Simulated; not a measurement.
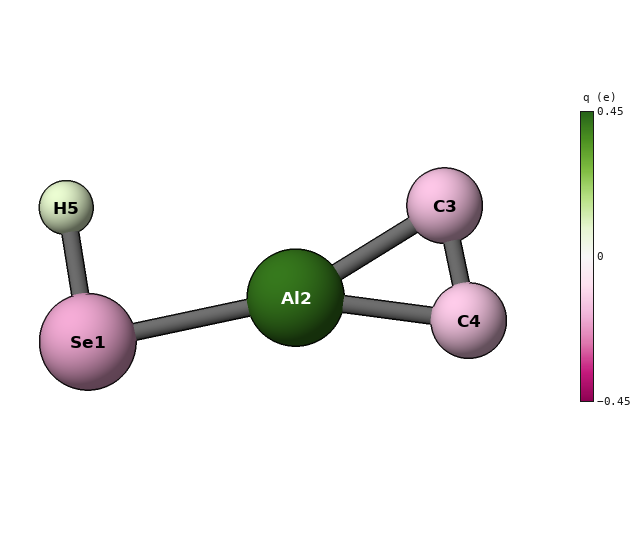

Atoms are coloured by their Mulliken charges. The geometry was computed by an optimisation with PBE-D4/def2-SVP. No frequency run is at hand to confirm it as a minimum. Method: RKS PBE-D4/def2-SVP.

List the Mulliken charges.

```tsv
atom	value (e)
Se1	−0.20
Al2	0.42
C3	−0.16
C4	−0.15
H5	0.10
```

Mulliken values depend strongly on the basis set and can even reverse the polarity of a bond.

Cost: the run behind this (5 atoms in its input) took 8.5 s of wall time on 2 threads of Intel Xeon Platinum 8559C. The host was shared, so the time is rough. The program was a development build.
